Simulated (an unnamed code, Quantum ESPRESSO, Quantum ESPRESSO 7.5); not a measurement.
**Screening and band shifts of 2H-LaI2, 1 layer**

How does 2H-LaI2, 1 layer respond to a gate-like field without added charge?

Method: plane-wave DFT, PBE, GBRV ultrasoft pseudopotentials (geometry and cross-check by the unnamed code with PAW datasets; geometry under PBE), in Quantum ESPRESSO 7.5.

### Step 1. Starting point

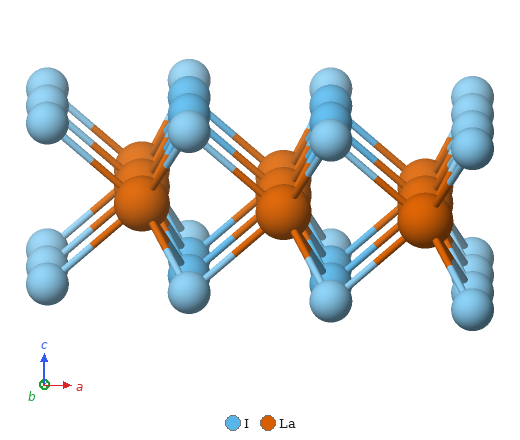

The cell as given, nearly edge on (iodine blue, lanthanum orange). 2×2×1 cells are drawn. Some periodic images of atoms are drawn too.

The cell holds 3 atoms: 2 I and 1 La. Its edges and angles: a = 4.442 Å, b = 4.442 Å, c = 21.393 Å, α = 90.0°, β = 90.0°, γ = 120.0°. It derives from LaI2. Vacuum lies along c.

Structure file:

```cif
data_structure
_symmetry_space_group_name_H-M 'P 1'
_symmetry_Int_Tables_number 1
_cell_length_a 4.4419
_cell_length_b 4.4419
_cell_length_c 21.3926
_cell_angle_alpha 90.000
_cell_angle_beta 90.000
_cell_angle_gamma 120.000
_cell_volume 365.54
loop_
_atom_site_label
_atom_site_type_symbol
_atom_site_fract_x
_atom_site_fract_y
_atom_site_fract_z
_atom_site_occupancy
I1 I 0.33333 0.66667 0.39733 1
La2 La 0.00000 0.00000 0.50000 1
I3 I 0.33333 0.66667 0.60267 1
```

This sheet is a model structure: its symmetry is held, and its stability is not tested here.

### Step 2. Geometry from the unnamed code

A relaxation in the unnamed code fixes the structure of this slab for the runs on it.

Contents of input.yaml:

```yaml
crystal:
  lattice:
    - [4.441932, 0.0, 0.0]
    - [-2.220966, 3.8468259539, 0.0]
    - [0.0, 0.0, 21.3926448915]
  atoms:
    - { symbol: I, position: [0.3333333333, 0.6666666667, 0.3973328236] }
    - { symbol: La, position: [0.0, 0.0, 0.5] }
    - { symbol: I, position: [0.3333333333, 0.6666666667, 0.6026671764] }
kpoints:
  mp_grid: { grid: [6, 6, 1] }
hamiltonian:
  xc: pbe
scf:
  occupations: { method: fermi_dirac, width: 0.05 }
  convergence: { dr2_threshold: 1.0e-08 }
efield:
  axis: 3
  dipole_correction: true
  ramp_position: 0.97
  ramp_width: 0.04
relax:
  f_tol: 0.01
  cell: { fix: [c, alpha, beta] }
output:
  write_potential: true
  write_density: true
  volumetric_format: npy
```

On the command line:

```bash
dft run input.yaml --threads 4 --pin off --max-ram 8192MiB --backend cpu --events-out ev --progress --plain --runs-dir out
```

Numbers of over 12 decimals in the logs are rounded to 6 here.

Output:

```text
Warning: relax.cell: scf.convergence.dr2_threshold = 1e-8 eV is looser than the 3e-10 eV advised for a relaxation that steers and ends on the stress (1e-10 eV for each atom of the cell: 3). What an SCF threshold leaves in a stress goes as its square root, and in the free energy as the threshold itself, and one threshold admits the most on a small cell: [figures from the program's tests cut] Set scf.convergence.dr2_threshold to 3e-10 eV or tighter. The threshold is an SCF's pass mark: one that does not reach it within its budget of iterations ends unconverged, or closes short of it on a stop that the run arms, and scf.convergence.dr2_threshold's page says what that costs each kind of run
Engine: dft, aarch64-unknown-linux-gnu
Pseudopotentials: kind: paw
Pseudopotential: I, paw, valence charge 17, recommended cutoff 420 eV (normal), I.paw
Pseudopotential: La, paw, valence charge 11, recommended cutoff 420 eV (normal), La.paw
Functional definition: PBE
  parameter kappa = 0.804
  parameter beta = 0.066725
  exchange = pbe_x(kappa = kappa, mu = beta*pi^2/3)
  correlation = pbe_c(beta = beta)
Crystal: 3 atoms, lattice volume = 365.543 Å³
Basis set: ecut = 420 eV, 7193 PW (Γ), exchange–correlation on 60×60×288 points (8 copies of the dense FFT grid, shifted against one another)
Bands: 27, of which v1, the nominal top of the filled ones, is band 23 counted from 1 (22 counted from 0)
Symmetry: 6 space group operations
k-points: 7 of 36 (time reversal used)
Non-local potential: I, projectors of the file, l = 0: 2, l = 1: 2, l = 2: 2, l = 3: 2
Non-local potential: La, projectors of the file, l = 0: 3, l = 1: 2, l = 2: 2, l = 3: 3
PAW form: soft (Blöchl's): semilocal exchange-correlation on the pseudo side does not see the compensation charge
PAW one-centre angular grid: I, 590 points (default); XC on 64 Gauss nodes
PAW one-centre angular grid: La, 590 points (default); XC on 64 Gauss nodes
Initial density: superposition of atomic densities (neutral atoms: chi_scale 0, normalization atom), corrected by the library's trained network
Initial wavefunctions: pseudopotential atomic-orbital guess
Functional: x = pbe(κ = 0.804, μ = 0.219515), c = pbe(β = 0.066725)
SCF iter   1: F=—  HF=-21279.970524 eV  |F-HF|=—  |Δ(HF+E_count)|=         —  Δρ=2.29e-3  dr2=1.90e-2  ethr=1.77e-3  p=0.000 e·Å  D=2.10e-5 V/Å  ΔV_dip=-0.00 eV  dr2_dipole=1.24e-9  V_vac-E_F(+/−)=4.35/4.36 eV  ⟨swp⟩=7.6  Hψ=839  notcnv=0
efield: sawtooth ramp at fractional position 0.9700 (set: `efield.ramp_position`, or a place that a band, a saddle search or an elastic batch's reference lends), width 0.0400; the density the first Hamiltonian is built on has a dipole p = 0.000 e·Å; the dipole correction subtracts the counter field D = 2.10e-5 V/Å, which shifts the + side's vacuum level by -0.00 eV against the − side's; the planar-averaged density in the ramp window peaks in size at 1.3e-5 e/Å³
preconditioner: auto → LDOS  [metal: Δε(μ)=0.058 eV  Ē_g=4.147 eV  σ=0.050 eV  W_gap=0.28  n_scr=54 (ndim 8)  ℏωp=7.0 eV  f_vac=0.629  D(μ)=6.29/eV (n_scr^D=42)  β→1.0]
SCF iter   2: F=—  HF=-21279.974805 eV  |F-HF|=—  |Δ(HF+E_count)|=   4.28e-3  Δρ=1.30e-3  dr2=8.91e-3  ethr=4.23e-5  p=0.000 e·Å  D=6.49e-6 V/Å  ΔV_dip=-0.00 eV  dr2_dipole=1.70e-9  V_vac-E_F(+/−)=3.95/3.95 eV  ⟨swp⟩=2.9  Hψ=453  notcnv=0
SCF iter   3: F=—  HF=-21279.972394 eV  |F-HF|=—  |Δ(HF+E_count)|=   2.41e-3  Δρ=5.20e-4  dr2=1.15e-3  ethr=1.98e-5  p=0.000 e·Å  D=1.97e-6 V/Å  ΔV_dip=-0.00 eV  dr2_dipole=4.92e-11  V_vac-E_F(+/−)=4.00/4.00 eV  ⟨swp⟩=2.0  Hψ=378  notcnv=0
SCF iter   4: F=—  HF=-21279.972432 eV  |F-HF|=—  |Δ(HF+E_count)|=   3.86e-5  Δρ=1.82e-4  dr2=2.35e-4  ethr=2.56e-6  p=0.000 e·Å  D=2.03e-6 V/Å  ΔV_dip=-0.00 eV  dr2_dipole=5.98e-11  V_vac-E_F(+/−)=3.98/3.98 eV  ⟨swp⟩=2.0  Hψ=377  notcnv=0
SCF iter   5: F=—  HF=-21279.972514 eV  |F-HF|=—  |Δ(HF+E_count)|=   8.12e-5  Δρ=1.21e-4  dr2=7.18e-5  ethr=5.22e-7  p=0.000 e·Å  D=1.40e-6 V/Å  ΔV_dip=-0.00 eV  dr2_dipole=5.76e-11  V_vac-E_F(+/−)=3.98/3.98 eV  ⟨swp⟩=3.0  Hψ=332  notcnv=0
SCF iter   6: F=—  HF=-21279.972565 eV  |F-HF|=—  |Δ(HF+E_count)|=   5.16e-5  Δρ=4.45e-5  dr2=1.41e-5  ethr=1.59e-7  p=0.000 e·Å  D=2.46e-6 V/Å  ΔV_dip=-0.00 eV  dr2_dipole=7.76e-14  V_vac-E_F(+/−)=3.98/3.98 eV  ⟨swp⟩=3.0  Hψ=364  notcnv=0
SCF iter   7: F=—  HF=-21279.972568 eV  |F-HF|=—  |Δ(HF+E_count)|=   2.33e-6  Δρ=1.84e-5  dr2=1.65e-6  ethr=3.14e-8  p=0.000 e·Å  D=2.04e-6 V/Å  ΔV_dip=-0.00 eV  dr2_dipole=1.39e-13  V_vac-E_F(+/−)=3.98/3.98 eV  ⟨swp⟩=2.0  Hψ=235  notcnv=0
SCF iter   8: F=—  HF=-21279.972677 eV  |F-HF|=—  |Δ(HF+E_count)|=   1.10e-4  Δρ=4.91e-6  dr2=1.50e-7  ethr=3.66e-9  p=0.000 e·Å  D=2.34e-6 V/Å  ΔV_dip=-0.00 eV  dr2_dipole=3.75e-12  V_vac-E_F(+/−)=3.98/3.98 eV  ⟨swp⟩=2.0  Hψ=236  notcnv=0
SCF iter   9: F=—  HF=-21279.972678 eV  |F-HF|=—  |Δ(HF+E_count)|=   2.70e-7  Δρ=2.73e-6  dr2=2.06e-8  ethr=3.33e-10  p=0.000 e·Å  D=1.88e-6 V/Å  ΔV_dip=-0.00 eV  dr2_dipole=1.11e-11  V_vac-E_F(+/−)=3.98/3.98 eV  ⟨swp⟩=2.0  Hψ=280  notcnv=0
SCF iter  10: F=-21279.972678 eV  HF=-21279.972678 eV  |F-HF|=3.80e-8  |Δ(HF+E_count)|=   1.26e-7  Δρ=1.21e-6  dr2=8.14e-9  ethr=2.22e-11  p=0.000 e·Å  D=2.40e-6 V/Å  ΔV_dip=-0.00 eV  dr2_dipole=2.25e-12  V_vac-E_F(+/−)=3.98/3.98 eV  ⟨swp⟩=9.3  Hψ=1275  notcnv=0
SCF 1 converged in 10 iterations: F = -21279.972678 eV  dr2 = 8.14e-9
  greatest PAW one-centre occupation: 0.999 electrons in one spin orbital (limit 2), on the I atom at site 0 (counted from 0), in its partial waves of l = 2
relax step   1: F+E_penalty+E_count = -21279.97267789 eV  Δ(F+E_penalty+E_count) = +0.000e0 eV  max|allowed force component| = 5.982e-1 eV/Å  Δτ_max = 0.0000 Å  P = -0.911 GPa  Ω = 365.543 Å³  fix = [c, alpha, beta]  reactions: c -1.152 GPa  (10 SCF iters, accepted)
Crystal: 3 atoms, lattice volume = 360.571 Å³
Basis set: ecut = 420 eV, 7109 PW (Γ), exchange–correlation on 60×60×288 points (8 copies of the dense FFT grid, shifted against one another)
Initial density: handed on by an earlier stage of this run
Initial wavefunctions: those handed on with the density
iter 1 solved again at ethr=3.19e-4 eV; its pass at ethr=3.10e-3 eV (dr2=1.43e-1 eV) is discarded
SCF iter   1: F=—  HF=-21280.110621 eV  |F-HF|=—  |Δ(HF+E_count)|=         —  Δρ=3.61e-3  dr2=1.49e-1  ethr=3.19e-4  p=-0.000 e·Å  D=-3.66e-6 V/Å  ΔV_dip=0.00 eV  dr2_dipole=9.97e-11  V_vac-E_F(+/−)=4.11/4.11 eV  ⟨swp⟩=1.3  Hψ=1282  notcnv=0
[...]
SCF iter   5: F=—  HF=-21280.087238 eV  |F-HF|=—  |Δ(HF+E_count)|=   1.03e-4  Δρ=1.08e-5  dr2=8.12e-7  ethr=5.33e-9  p=-0.000 e·Å  D=-2.61e-6 V/Å  ΔV_dip=0.00 eV  dr2_dipole=1.69e-12  V_vac-E_F(+/−)=3.84/3.84 eV  ⟨swp⟩=2.4  Hψ=287  notcnv=0
SCF iter   6: F=—  HF=-21280.087239 eV  |F-HF|=—  |Δ(HF+E_count)|=   6.91e-7  Δρ=5.40e-6  dr2=1.80e-7  ethr=1.81e-9  p=-0.000 e·Å  D=-2.78e-6 V/Å  ΔV_dip=0.00 eV  dr2_dipole=7.40e-14  V_vac-E_F(+/−)=3.84/3.84 eV  ⟨swp⟩=2.0  Hψ=231  notcnv=0
SCF iter   7: F=—  HF=-21280.087239 eV  |F-HF|=—  |Δ(HF+E_count)|=   2.38e-7  Δρ=2.05e-6  dr2=3.49e-8  ethr=4.00e-10  p=-0.000 e·Å  D=-2.76e-6 V/Å  ΔV_dip=0.00 eV  dr2_dipole=2.88e-13  V_vac-E_F(+/−)=3.84/3.84 eV  ⟨swp⟩=2.0  Hψ=238  notcnv=0
SCF iter   8: F=-21280.087239 eV  HF=-21280.087239 eV  |F-HF|=1.71e-8  |Δ(HF+E_count)|=   7.91e-8  Δρ=4.96e-7  dr2=8.49e-10  ethr=2.22e-11  p=-0.000 e·Å  D=-2.90e-6 V/Å  ΔV_dip=0.00 eV  dr2_dipole=3.75e-13  V_vac-E_F(+/−)=3.84/3.84 eV  ⟨swp⟩=9.7  Hψ=1248  notcnv=0
SCF 3 converged in 8 iterations: F = -21280.087239 eV  dr2 = 8.49e-10
relax step   3: F+E_penalty+E_count = -21280.08723884 eV  Δ(F+E_penalty+E_count) = -6.089e-3 eV  max|allowed force component| = 1.149e-2 eV/Å  Δτ_max = 0.0179 Å  P = -0.059 GPa  Ω = 354.981 Å³  energy of the carried Pulay correction = +2.536e-4 eV  fix = [c, alpha, beta]  reactions: c +0.021 GPa  (8 SCF iters, accepted)
[...]
relax step   4: F+E_penalty+E_count = -21280.08906632 eV  Δ(F+E_penalty+E_count) = -1.827e-3 eV  max|allowed force component| = 1.950e-3 eV/Å  Δτ_max = 0.0158 Å  P = +0.004 GPa  Ω = 349.937 Å³  energy of the carried Pulay correction = +3.774e-4 eV  fix = [c, alpha, beta]  reactions: c +0.003 GPa  (8 SCF iters, accepted)
Initial wavefunctions: pseudopotential atomic-orbital guess (no wavefunctions were taken with the density)
iter 1 solved again at ethr=4.90e-7 eV; its pass at ethr=3.10e-3 eV (dr2=2.20e-4 eV) is discarded
SCF iter   1: F=—  HF=-21280.088567 eV  |F-HF|=—  |Δ(HF+E_count)|=         —  Δρ=1.41e-5  dr2=1.17e-7  ethr=4.90e-7  p=-0.000 e·Å  D=-4.33e-6 V/Å  ΔV_dip=0.00 eV  dr2_dipole=8.70e-13  V_vac-E_F(+/−)=3.85/3.85 eV  ⟨swp⟩=4.3  Hψ=1432  notcnv=0
efield: sawtooth ramp at fractional position 0.9700 (set: `efield.ramp_position`, or a place that a band, a saddle search or an elastic batch's reference lends), width 0.0400; the density the first Hamiltonian is built on has a dipole p = -0.000 e·Å; the dipole correction subtracts the counter field D = -4.33e-6 V/Å, which shifts the + side's vacuum level by +0.00 eV against the − side's; the planar-averaged density in the ramp window peaks in size at 9.7e-6 e/Å³
eigensolver tolerance schedule: the retry pair's looser diagonalisation over-reported the residual by 1874.75 of it (diagonalisation noise at 0.42 of the residual, at the tolerance the schedule requests for it); recorded, not acted on — ethr = c·dr2/N_el stays at c = 1.0e-1
preconditioner: auto → LDOS  [metal: Δε(μ)=0.055 eV  Ē_g=4.496 eV  σ=0.050 eV  W_gap=0.27  n_scr=54 (ndim 8)  ℏωp=7.2 eV  f_vac=0.638  D(μ)=5.59/eV (n_scr^D=28)  β→1.0]
SCF iter   2: F=—  HF=-21280.088674 eV  |F-HF|=—  |Δ(HF+E_count)|=   1.07e-4  Δρ=3.91e-6  dr2=5.12e-8  ethr=2.61e-10  p=-0.000 e·Å  D=-4.52e-6 V/Å  ΔV_dip=0.00 eV  dr2_dipole=4.34e-13  V_vac-E_F(+/−)=3.85/3.85 eV  ⟨swp⟩=4.4  Hψ=568  notcnv=0
SCF iter   3: F=-21280.088674 eV  HF=-21280.088674 eV  |F-HF|=4.77e-9  |Δ(HF+E_count)|=   3.10e-8  Δρ=1.24e-6  dr2=5.99e-9  ethr=2.22e-11  p=-0.000 e·Å  D=-4.42e-6 V/Å  ΔV_dip=0.00 eV  dr2_dipole=6.78e-16  V_vac-E_F(+/−)=3.85/3.85 eV  ⟨swp⟩=8.9  Hψ=1437  notcnv=0
SCF 5 converged in 3 iterations: F = -21280.088674 eV  dr2 = 5.99e-9
relax step   5: F+E_penalty+E_count = -21280.08867374 eV  Δ(F+E_penalty+E_count) = +3.926e-4 eV  max|allowed force component| = 1.981e-3 eV/Å  Δτ_max = 0.0000 Å  P = +0.004 GPa  Ω = 349.937 Å³  fix = [c, alpha, beta]  reactions: c +0.004 GPa  stress off target by 4.74e-3 GPa on what of the cell is left free  SCF on the basis re-selected at this cell (its energy is not comparable with the rows above)  (3 SCF iters)
basis re-selected at this cell: Δ(F+E_penalty+E_count) = +3.926e-4 eV, ΔP = +0.000 GPa vs the last step (what re-selecting the basis moved, of the pressure what is left beyond the Pulay correction that the steps carried, after the strain that the cell walked since its last selection, with what the two solves' SCF thresholds leave and, on support functions, any second-order correction that the steps lacked; it is no m [...]
WARN: The input density's exchange-correlation potential varies sharply where the density is thin. Do not read a vacuum level from v_tot or v_xc, or from such a field of the output density. On a cell that repeats whose density bears no net charge and no dipole along the vacuum's axis use v_es (v_loc + v_h of the components); under efield.dipole_correction with no amplitude use v_es + v_field, which holds any external [...]
SCF converged after 3 iterations
Free energy (F): -21280.088674 eV
Harris-Foulkes:  -21280.088674 eV  (|F-HF|=4.77e-9)
Internal energy: -21280.046418 eV  (E = F + TS)
E sigma→0 (E₀):  -21280.067546 eV
Entropy (-TS):   -0.042255 eV (-14.085 meV/atom)
Fermi energy:    0.408587 eV
Dipole field:    D = -0.000004 V/Å  (p = -0.000009 e·Å, saw-weighted, corrected)
Work function:   Φ+ = 3.8459 eV   Φ− = 3.8458 eV
Levels:          The Fermi level and band energies are counted from a zero that moves with the ramp; work functions are not
--- Per-component energies (eV) ---
  E_band       = -1176.091360
  E_kinetic    = 568.332407
  E_local      = -23779.128253  (includes V_loc(G=0)·N_el)
  E_nonlocal   = -85.105783
  E_hartree    = 11710.888881
  E_xc         = -394.547178
  E_vxc        = -403.532664  (∫ρ·V_xc dr)
  E_paw        = -15050.035590  (= ΣΔE_a)
  E_vpaw       = -898.425901  (= ΣTr[D̂ρ^β])
  E_aug_tail   = -0.000027  (compensation charges beyond the density's cutoff)
  E_efield     = 0.000000  (sawtooth field / dipole correction)
  E_vefield    = 0.000042  (∫n·V_field dr)
  E_ewald      = 5749.549125
  E_smearing   = -0.042255  (= −TS)
  E_closure    = 0.000000  (closes the sum)
  Σ components = -21280.088674   (vs F -21280.088674, Δ=0.00e0)
--- Forces (eV/Å), atoms counted from 1 ---
  atom   1  I      0.00000000    -0.00000000    -0.00198153
  atom   2  La     0.00000000    -0.00000000     0.00002846
  atom   3  I     -0.00000000    -0.00000000     0.00195294
  max |Σ_I F_I| component: 1.31e-7 eV/Å
--- Stress (GPa, compression-positive) ---
        0.004737       0.000000      -0.000000
        0.000000       0.004737      -0.000000
       -0.000000      -0.000000       0.003688
  P = ⅓ Tr σ = 0.0044 GPa (0.044 kbar)
--- Band table (eV; the first three rows and the last of 7) ---
  k-point 0: bands = [... 19 lower, -2.8021, -2.6813, -2.6813, 0.7283, 1.0997, 1.4055, 1.4055, 1.5185]
  k-point 1: bands = [... 19 lower, -2.8554, -2.7855, -2.7462, 0.5569, 1.2435, 1.3608, 1.4187, 1.4393]
  k-point 2: bands = [... 19 lower, -3.1573, -2.9486, -2.7793, 0.2749, 1.2956, 1.3447, 1.3498, 1.5151]
  k-point 6: bands = [... 19 lower, -3.6647, -3.3143, -3.1349, 0.7305, 1.2134, 1.3445, 1.3878, 1.4679]
--- Relaxed structure (4 steps of the walk, 4 accepted, 1 SCFs on fresh bases) ---
  F+E_penalty+E_count = -21280.08867374 eV   max|allowed force component| = 1.981e-3 eV/Å   (the final SCF, on the basis selected at the relaxed cell)
  cell:  # Å, volume = 349.9366 Å³
    - [4.346074, 0.0, 0]
    - [-2.173037, 3.763811, 0]
    - [0, 0, 21.3926448915]
  atoms:
    - { symbol: I, position: [0.333333, 0.666667, 0.402821] }
    - { symbol: La, position: [0, -2.878355989888598e-17, 0.500000] }
    - { symbol: I, position: [0.333333, 0.666667, 0.597179] }
```

Wall time 9.2 s (4 threads of Arm Neoverse V2, shared host); peak memory 0.63 GiB; 34 s of CPU time.

Step by step:

| step | energy less that of the first step (eV) | largest force component (eV/Å) | pressure (GPa) | volume (Å³) |
| --- | --- | --- | --- | --- |
| 1 | 0.0000 | 0.5982 | -0.91 | 365.54 |
| 2 | -0.1085 | 0.0261 | -0.12 | 360.57 |
| 3 | -0.1146 | 0.0115 | -0.06 | 354.98 |
| 4 | -0.1164 | 0.0019 | 0.00 | 349.94 |
| 5* | -0.1160 | 0.0020 | 0.00 | 349.94 |

Relaxation steps marked * repeat the geometry before them on a plane-wave basis chosen anew for their cell, so energy and pressure can jump there.

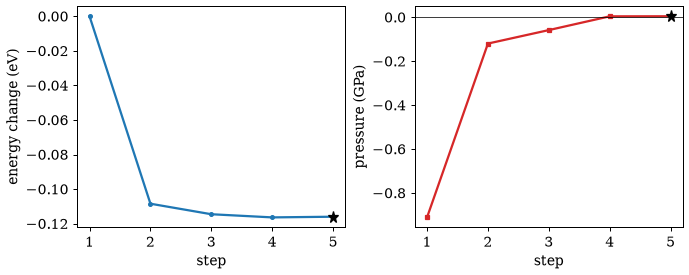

Energy and pressure along the relaxation. Stars mark steps on a basis chosen anew.

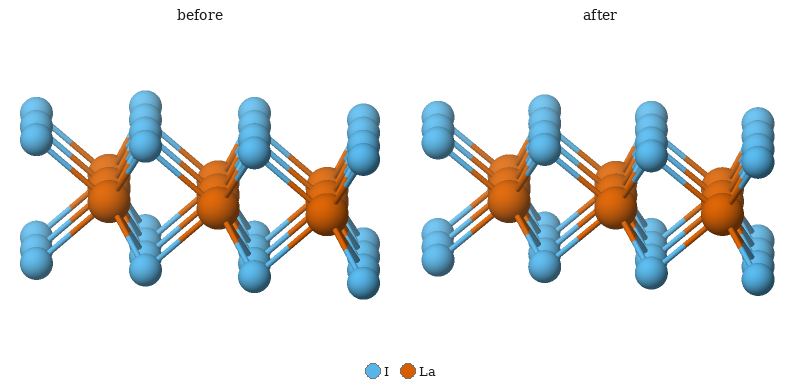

The structure before and after the relaxation, drawn at the same scale.

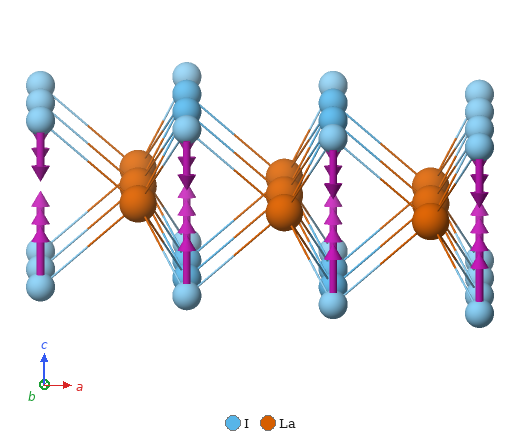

Displacements in the relaxation, exaggerated, measured against the changing cell; the longest in the cell stands for 0.12 Å. 2×2×1 cells are drawn. Some periodic images of atoms are drawn too.

```csv
cell as run,before,after,change
a (Å),4.442,4.346,-2.2 %
b (Å),4.442,4.346,-2.2 %
```

The atoms that moved most (Å, along periodic axes as changes of fractional coordinates times the final cell, across vacuum about the mean position):

```csv
atom,dx,dy,dz,length
I1,0.000,0.000,0.117,0.117
I3,0.000,0.000,-0.117,0.117
```

Final coordinates:

```xyz
3
Lattice="4.3461 0.0000 0.0000 -2.1730 3.7638 0.0000 0.0000 0.0000 21.3926" Properties=species:S:1:pos:R:3
I     0.0000    2.5092    8.6174
La    0.0000    0.0000   10.6963
I     0.0000    2.5092   12.7752
```

Numbers from this step:

```
free energy                     : -21280.0887 eV
energy at zero smearing         : -21280.0675 eV
smearing term TS                : 0.04226 eV
Fermi energy                    : 0.4086 eV
symmetry operations             : 6
work function of the upper face : 3.846 eV
work function of the lower face : 3.846 eV
dipole along the normal         : -8.50e-6 e·Å
```

(Continued in part 2 of 6.)

[Logs are printed without paths, hosts, clocks, repeated set-up lines and the standing remarks that a program may print on its own settings, such as how far it seeks lower states.]

[Hosts, paths, dates, database ids (printed as entryN), source tags and the programs' standing remarks are cut or masked in the printed files.]

[Maps of the electrostatic potential energy from the unnamed code leave out the sawtooth potential of an applied field or a dipole correction, so their vacuum need not be flat; planar profiles and work functions include it.]
